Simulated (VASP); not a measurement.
# Mesh, vacuum, cutoff and functional for Na(111), part 3 of 6

How far does the level below the vacuum of Na(111) depend on the numerical settings, and how far on the functional?

VASP 6.6.1, plane waves and PAW; the level of theory is named at each step.

So far, highest filled level below the vacuum (eV): step 2 (the base run) 2.47; step 3 (another mesh, mesh points along a 3, k-mesh 3×3×1) 2.70.

### 7. Another vacuum, vacuum width 5

Level of this step: PBE; plane waves and PAW (Na) (VASP).

Too little vacuum lets the faces of neighbouring images overlap, and too much only costs plane waves.

INCAR reads:

```
SYSTEM = Na
PREC = Normal
ENCUT = 350
EDIFF = 1E-06
NELM = 120
ISMEAR = 1
SIGMA = 0.1
LREAL = .FALSE.
ALGO = Normal
GGA = PE
NBANDS = 16
LORBIT = 11
LWAVE = .FALSE.
LCHARG = .FALSE.
KPAR = 4
IDIPOL = 3
LDIPOL = .TRUE.
DIPOL = 0.5 0.5 0.5
LVHAR = .TRUE.
LVACPOTAV = .TRUE.
```

POSCAR reads:

```
Na
1.0
    5.9821233688      0.0000000000      0.0000000000
    2.9910616844      5.1806708060      0.0000000000
    0.0000000000      0.0000000000     17.2109581934
Na
11
Direct
    0.6666666667      0.6666666667      0.1452562938
    0.0000000000      0.0000000000      0.2162050350
    0.3333333333      0.3333333333      0.2871537763
    0.6666666667      0.6666666667      0.3581025175
    0.0000000000      0.0000000000      0.4290512588
    0.3333333333      0.3333333333      0.5000000000
    0.6666666667      0.6666666667      0.5709487412
    0.0000000000      0.0000000000      0.6418974825
    0.3333333333      0.3333333333      0.7128462237
    0.6666666667      0.6666666667      0.7837949650
    0.0000000000      0.0000000000      0.8547437062
```

KPOINTS reads:

```
Automatic mesh
0
Gamma
6 6 1
0 0 0
```

PAW data sets: Na (PBE family, release 64).

The run is started by

```sh
> mpirun -np 4 vasp_std
```

The log of the run:

```text
[... set-up lines as in an earlier step ...]
 entering main loop
       N       E                     dE             d eps       ncg     rms          rms(c)
DAV:   1    -0.399936918833E+01   -0.39994E+01   -0.17073E+03   224   0.285E+02
DAV:   2    -0.133036918537E+02   -0.93043E+01   -0.84814E+01   264   0.356E+01
DAV:   3    -0.138705050086E+02   -0.56681E+00   -0.53920E+00   328   0.824E+00
DAV:   4    -0.138881990461E+02   -0.17694E-01   -0.17686E-01   336   0.139E+00
DAV:   5    -0.138888919688E+02   -0.69292E-03   -0.69292E-03   344   0.268E-01    0.129E+00
DAV:   6    -0.134429084685E+02    0.44598E+00   -0.14669E+00   304   0.229E+00    0.687E-01
DAV:   7    -0.133829472913E+02    0.59961E-01   -0.17617E-01   272   0.956E-01    0.451E-01
DAV:   8    -0.133562714680E+02    0.26676E-01   -0.14530E-01   304   0.867E-01    0.133E-01
DAV:   9    -0.133543171524E+02    0.19543E-02   -0.25988E-02   264   0.505E-01    0.861E-02
DAV:  10    -0.133545254553E+02   -0.20830E-03   -0.19908E-03   320   0.160E-01    0.260E-02
DAV:  11    -0.133544662653E+02    0.59190E-04   -0.31187E-04   312   0.508E-02    0.153E-02
DAV:  12    -0.133545569273E+02   -0.90662E-04   -0.23647E-04   272   0.384E-02    0.450E-03
DAV:  13    -0.133545566852E+02    0.24213E-06   -0.10518E-05   360   0.119E-02    0.311E-03
DAV:  14    -0.133545597875E+02   -0.31023E-05   -0.10886E-05   280   0.764E-03    0.742E-04
DAV:  15    -0.133545601714E+02   -0.38383E-06   -0.12931E-06   296   0.354E-03
 -----------------------------------------------------------------------------
|                                                                             |
|           W    W    AA    RRRRR   N    N  II  N    N   GGGG   !!!           |
|           W    W   A  A   R    R  NN   N  II  NN   N  G    G  !!!           |
|           W    W  A    A  R    R  N N  N  II  N N  N  G       !!!           |
|           W WW W  AAAAAA  RRRRR   N  N N  II  N  N N  G  GGG   !            |
|           WW  WW  A    A  R   R   N   NN  II  N   NN  G    G                |
|           W    W  A    A  R    R  N    N  II  N    N   GGGG   !!!           |
|                                                                             |
|     The minimum charge density times volume of the cell along the axis      |
|     of the dipole correction is larger 1E-1, which could mean that your     |
|     workfunction is not accurate as there is no field free region in        |
|     your cell. Please consider either increasing the size of your cell      |
|     along the dipole correction (vacuum dimension) or perhaps               |
|     increasing the precision of your calculation.                           |
|                                                                             |
 -----------------------------------------------------------------------------

 [... a notice as in an earlier step ...]

   1 F= -.13354560E+02 E0= -.13356436E+02  d E =0.562710E-02
 -----------------------------------------------------------------------------
|                                                                             |
|           W    W    AA    RRRRR   N    N  II  N    N   GGGG   !!!           |
|           W    W   A  A   R    R  NN   N  II  NN   N  G    G  !!!           |
|           W    W  A    A  R    R  N N  N  II  N N  N  G       !!!           |
|           W WW W  AAAAAA  RRRRR   N  N N  II  N  N N  G  GGG   !            |
|           WW  WW  A    A  R   R   N   NN  II  N   NN  G    G                |
|           W    W  A    A  R    R  N    N  II  N    N   GGGG   !!!           |
|                                                                             |
|     The minimum charge density times volume of the cell along the axis      |
|     of the dipole correction is larger 1E-1, which could mean that your     |
|     workfunction is not accurate as there is no field free region in        |
|     your cell. Please consider either increasing the size of your cell      |
|     along the dipole correction (vacuum dimension) or perhaps               |
|     increasing the precision of your calculation.                           |
|                                                                             |
 -----------------------------------------------------------------------------

 [... a notice as in an earlier step ...]
```

The job ended after 12 s (4 MPI ranks of Intel Xeon Platinum 8259CL at 2.50GHz (Skylake/Cascade Lake), shared host; peak memory 0.94 GiB; 40 s of CPU time).

OUTCAR, selected parts (step 7):

```text
   ENCUT  =  350.0 eV  25.72 Ry    5.07 a.u.   9.13  9.13 26.25*2*pi/ulx,y,z

   NELECT =      11.0000    total number of electrons

 dipolmoment           0.000000      0.000000     -0.000000 electrons x Angstroem

 E-fermi :  -0.1435

 k-point     1 :       0.0000    0.0000    0.0000
  band No.  band energies     occupation
      1      -3.2011      2.00000
      2      -2.7072      2.00000
      3      -2.0398      2.00000
      4      -0.8665      2.00000
      5      -0.3239      2.02856
      6       1.7051     -0.00000
      7       1.8804      0.00000
      8       2.0371      0.00000
      9       2.0371      0.00000
     10       2.0786      0.00000
    ...

  Total       -1.2371123     -1.2371123     -0.8508794      0.0000000     -0.0000000      0.0000000
  in kB       -3.7159795     -3.7159795     -2.5558314      0.0000000     -0.0000000      0.0000000
  external PRESSURE =      -3.3292634 kB  Pullay stress =       0.0000000 kB

 POSITION                                       TOTAL-FORCE (eV/Angst)
 -----------------------------------------------------------------------------------
      5.98212      3.45378      2.50000        -0.000000     -0.000000      0.007662
      0.00000      0.00000      3.72110        -0.000000      0.000000      0.050625
      2.99106      1.72689      4.94219         0.000000      0.000000     -0.036905
      5.98212      3.45378      6.16329        -0.000000      0.000000     -0.028017
      0.00000      0.00000      7.38438         0.000000     -0.000000     -0.019239
      2.99106      1.72689      8.60548         0.000000      0.000000      0.000000
      5.98212      3.45378      9.82657         0.000000      0.000000      0.019239
      0.00000      0.00000     11.04767         0.000000      0.000000      0.028017
      2.99106      1.72689     12.26877        -0.000000     -0.000000      0.036905
      5.98212      3.45378     13.48986        -0.000000     -0.000000     -0.050625
      0.00000      0.00000     14.71096         0.000000      0.000000     -0.007662
 -----------------------------------------------------------------------------------
    total drift:                                0.000000      0.000000     -0.000003

  FREE ENERGIE OF THE ION-ELECTRON SYSTEM (eV)
  ---------------------------------------------------
  free  energy   TOTEN  =       -13.3545601714 eV

  energy  without entropy=      -13.3601872713  energy(sigma->0) =      -13.35643587

[... 3 parts as in an earlier step ...]

[... 13 further parts left out ...]
```

This step gave:

```
electronic cycles       : 15
free energy (TOTEN)     : -13.35 eV
energy at zero smearing : -13.36 eV
Fermi energy            : -0.1435 eV
```

Force by atom:

| atom | x (eV/Å) | y (eV/Å) | z (eV/Å) | size |
| --- | --- | --- | --- | --- |
| Na1 | 0.0000 | 0.0000 | 0.0077 | 0.0077 |
| Na2 | 0.0000 | 0.0000 | 0.0506 | 0.0506 |
| Na3 | 0.0000 | 0.0000 | -0.0369 | 0.0369 |
| Na4 | 0.0000 | 0.0000 | -0.0280 | 0.0280 |
| Na5 | 0.0000 | 0.0000 | -0.0192 | 0.0192 |
| Na6 | 0.0000 | 0.0000 | 0.0000 | 0.0000 |
| Na7 | 0.0000 | 0.0000 | 0.0192 | 0.0192 |
| Na8 | 0.0000 | 0.0000 | 0.0280 | 0.0280 |
| Na9 | 0.0000 | 0.0000 | 0.0369 | 0.0369 |
| Na10 | 0.0000 | 0.0000 | -0.0506 | 0.0506 |
| Na11 | 0.0000 | 0.0000 | -0.0077 | 0.0077 |

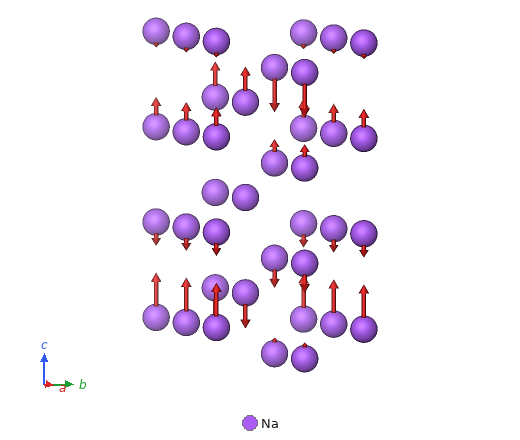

Force as arrows, the longest 0.0506 eV/Å. 2×1×1 cells are drawn. Some periodic images of atoms are drawn too.

The program found no flat vacuum in this gap and printed no vacuum level, so no level below the vacuum can be given.

### 8. Another vacuum, vacuum width 8

INCAR is that of step 7.

POSCAR reads:

```
Na
1.0
    5.9821233688      0.0000000000      0.0000000000
    2.9910616844      5.1806708060      0.0000000000
    0.0000000000      0.0000000000     20.2109581934
Na
11
Direct
    0.6666666667      0.6666666667      0.1979124375
    0.0000000000      0.0000000000      0.2583299500
    0.3333333333      0.3333333333      0.3187474625
    0.6666666667      0.6666666667      0.3791649750
    0.0000000000      0.0000000000      0.4395824875
    0.3333333333      0.3333333333      0.5000000000
    0.6666666667      0.6666666667      0.5604175125
    0.0000000000      0.0000000000      0.6208350250
    0.3333333333      0.3333333333      0.6812525375
    0.6666666667      0.6666666667      0.7416700500
    0.0000000000      0.0000000000      0.8020875625
```

KPOINTS is that of step 7.

The run is started by

```sh
> mpirun -np 4 vasp_std
```

The log of the run:

```text
[... set-up lines as in an earlier step ...]
 entering main loop
       N       E                     dE             d eps       ncg     rms          rms(c)
DAV:   1    -0.266924996169E+01   -0.26692E+01   -0.17951E+03   224   0.285E+02
DAV:   2    -0.133986427646E+02   -0.10729E+02   -0.10008E+02   280   0.371E+01
DAV:   3    -0.139399156504E+02   -0.54127E+00   -0.52676E+00   328   0.834E+00
DAV:   4    -0.139598504138E+02   -0.19935E-01   -0.19914E-01   344   0.171E+00
[...]
DAV:  14    -0.133449370611E+02   -0.55115E-04   -0.14539E-04   240   0.541E-02    0.333E-03
DAV:  15    -0.133449352514E+02    0.18097E-05   -0.66436E-06   336   0.868E-03    0.160E-03
DAV:  16    -0.133449358286E+02   -0.57719E-06   -0.36418E-06   264   0.705E-03
 [... a notice as in an earlier step ...]

   1 F= -.13344936E+02 E0= -.13346776E+02  d E =0.552106E-02
 [... a notice as in an earlier step ...]
```

The job ended after 14 s (4 MPI ranks; peak memory 1 GiB).

Parts of OUTCAR (step 8):

```text
  Total       -0.8916931     -0.8916931     -1.1799327      0.0000000     -0.0000000      0.0000000
  in kB       -2.2808552     -2.2808552     -3.0181411      0.0000000     -0.0000000      0.0000000
  external PRESSURE =      -2.5266172 kB  Pullay stress =       0.0000000 kB

 POSITION                                       TOTAL-FORCE (eV/Angst)
 -----------------------------------------------------------------------------------
      5.98212      3.45378      4.00000        -0.000000     -0.000000      0.101623
      0.00000      0.00000      5.22110        -0.000000     -0.000000      0.065091
      2.99106      1.72689      6.44219        -0.000000     -0.000000     -0.059907
      5.98212      3.45378      7.66329        -0.000000     -0.000000     -0.028687
      0.00000      0.00000      8.88438        -0.000000     -0.000000     -0.001515
      2.99106      1.72689     10.10548        -0.000000      0.000000     -0.000000
      5.98212      3.45378     11.32657         0.000000     -0.000000      0.001515
      0.00000      0.00000     12.54767         0.000000      0.000000      0.028687
      2.99106      1.72689     13.76877         0.000000      0.000000      0.059907
      5.98212      3.45378     14.98986         0.000000     -0.000000     -0.065091
      0.00000      0.00000     16.21096         0.000000     -0.000000     -0.101623
 -----------------------------------------------------------------------------------
    total drift:                                0.000000      0.000000      0.000002

  FREE ENERGIE OF THE ION-ELECTRON SYSTEM (eV)
  ---------------------------------------------------
  free  energy   TOTEN  =       -13.3449358286 eV

  energy  without entropy=      -13.3504568886  energy(sigma->0) =      -13.34677618

[... 1 part as in an earlier step ...]

[... 2 further parts left out ...]
[key lines of the parts left out:]
E-fermi :  -0.3671
```

The program found no flat vacuum in this gap and printed no vacuum level, so no level below the vacuum can be given.

### 9. Another vacuum, vacuum width 24

INCAR is that of step 8.

POSCAR reads:

```
Na
1.0
    5.9821233688      0.0000000000      0.0000000000
    2.9910616844      5.1806708060      0.0000000000
    0.0000000000      0.0000000000     36.2109581934
Na
11
Direct
    0.6666666667      0.6666666667      0.3313913964
    0.0000000000      0.0000000000      0.3651131171
    0.3333333333      0.3333333333      0.3988348378
    0.6666666667      0.6666666667      0.4325565586
    0.0000000000      0.0000000000      0.4662782793
    0.3333333333      0.3333333333      0.5000000000
    0.6666666667      0.6666666667      0.5337217207
    0.0000000000      0.0000000000      0.5674434414
    0.3333333333      0.3333333333      0.6011651622
    0.6666666667      0.6666666667      0.6348868829
    0.0000000000      0.0000000000      0.6686086036
```

KPOINTS is that of step 8.

The run is started by

```sh
> mpirun -np 4 vasp_std
```

The log of the run:

```text
[... set-up lines as in an earlier step ...]
 entering main loop
       N       E                     dE             d eps       ncg     rms          rms(c)
DAV:   1     0.266277321207E+01    0.26628E+01   -0.15138E+03   224   0.258E+02
DAV:   2    -0.131236672305E+02   -0.15786E+02   -0.14820E+02   304   0.392E+01
DAV:   3    -0.139182013759E+02   -0.79453E+00   -0.77525E+00   312   0.105E+01
DAV:   4    -0.139624439652E+02   -0.44243E-01   -0.44227E-01   352   0.248E+00
[...]
DAV:  19    -0.133535376095E+02   -0.59982E-05   -0.32230E-07   272   0.175E-03    0.325E-04
DAV:  20    -0.133535423429E+02   -0.47334E-05   -0.22707E-07   216   0.116E-03    0.543E-05
DAV:  21    -0.133535426853E+02   -0.34238E-06   -0.17154E-08   232   0.659E-04
 [... a notice as in an earlier step ...]

   1 F= -.13353543E+02 E0= -.13355049E+02  d E =0.451790E-02
```

Wall time 31 s (4 MPI ranks); peak memory 1.6 GiB.

From OUTCAR (step 9):

```text
  Total       -0.8590667     -0.8590667     -1.2748838     -0.0000000     -0.0000000      0.0000000
  in kB       -1.2264677     -1.2264677     -1.8201191     -0.0000000     -0.0000000      0.0000000
  external PRESSURE =      -1.4243515 kB  Pullay stress =       0.0000000 kB

 POSITION                                       TOTAL-FORCE (eV/Angst)
 -----------------------------------------------------------------------------------
      5.98212      3.45378     12.00000         0.000000      0.000000      0.099126
      0.00000      0.00000     13.22110         0.000000     -0.000000      0.065623
      2.99106      1.72689     14.44219        -0.000000     -0.000000     -0.059308
      5.98212      3.45378     15.66329        -0.000000     -0.000000     -0.029082
      0.00000      0.00000     16.88438         0.000000      0.000000     -0.001032
      2.99106      1.72689     18.10548        -0.000000      0.000000     -0.000000
      5.98212      3.45378     19.32657        -0.000000      0.000000      0.001032
      0.00000      0.00000     20.54767         0.000000      0.000000      0.029082
      2.99106      1.72689     21.76877         0.000000      0.000000      0.059308
      5.98212      3.45378     22.98986        -0.000000     -0.000000     -0.065623
      0.00000      0.00000     24.21096        -0.000000     -0.000000     -0.099126
 -----------------------------------------------------------------------------------
    total drift:                                0.000000      0.000000      0.000012

  FREE ENERGIE OF THE ION-ELECTRON SYSTEM (eV)
  ---------------------------------------------------
  free  energy   TOTEN  =       -13.3535426853 eV

  energy  without entropy=      -13.3580605850  energy(sigma->0) =      -13.35504865

[... 1 part as in an earlier step ...]

[... 2 further parts left out ...]
[key lines of the parts left out:]
E-fermi :  -1.2979
```

Against the base run its depth below the vacuum changes by +0.00 eV and the energy by +0.0 meV an atom.

### 10. The series together

Times are for 4 MPI ranks of Intel Xeon Platinum 8259CL at 2.50GHz (Skylake/Cascade Lake), shared host. Results by setting:

| no. | vacuum width | electronic cycles | free energy (TOTEN) (eV) | pressure (GPa) | time | memory (GiB) |
| --- | --- | --- | --- | --- | --- | --- |
| 1 | 5 | 15 | -13.35 | -0.3329 | 12 s | 0.94 |
| 2 | 8 | 16 | -13.34 | -0.2527 | 14 s | 1.0 |
| 3 | 24 | 21 | -13.35 | -0.1424 | 31 s | 1.6 |

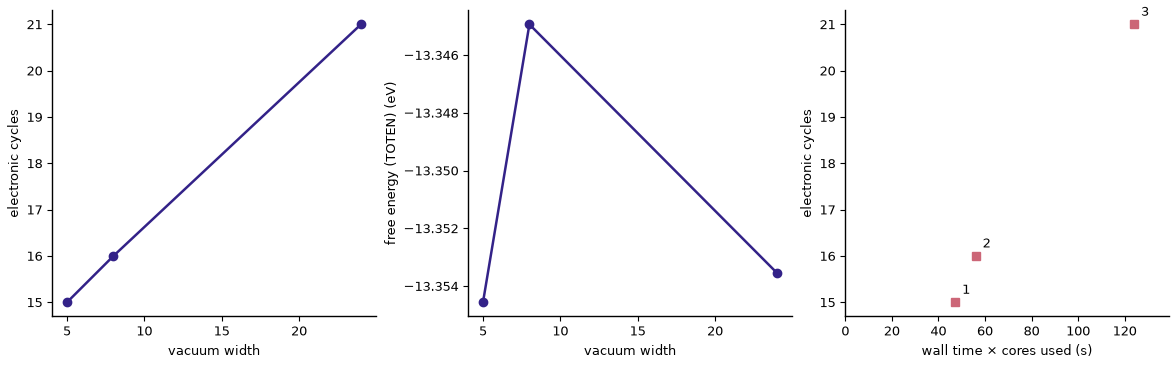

The series as plots; the last panel sets the first result against cost, with the runs numbered as in the table.

[end of part 3 of 6]

[Lines on the potential files, build, host, timing and source positions are cut from VASP's logs without a mark.]

[Logs are printed without paths, hosts, clocks, repeated set-up lines and the standing remarks that a program may print on its own settings, such as how far it seeks lower states.]

[Hosts, paths, dates, database ids (printed as entryN), source tags and the programs' standing remarks are cut or masked in the printed files.]

[Runs that stopped without an error message from VASP are left out.]

[In band tables of VASP the shares of atoms and orbitals are scaled to a sum of 1 inside the atoms' spheres.]
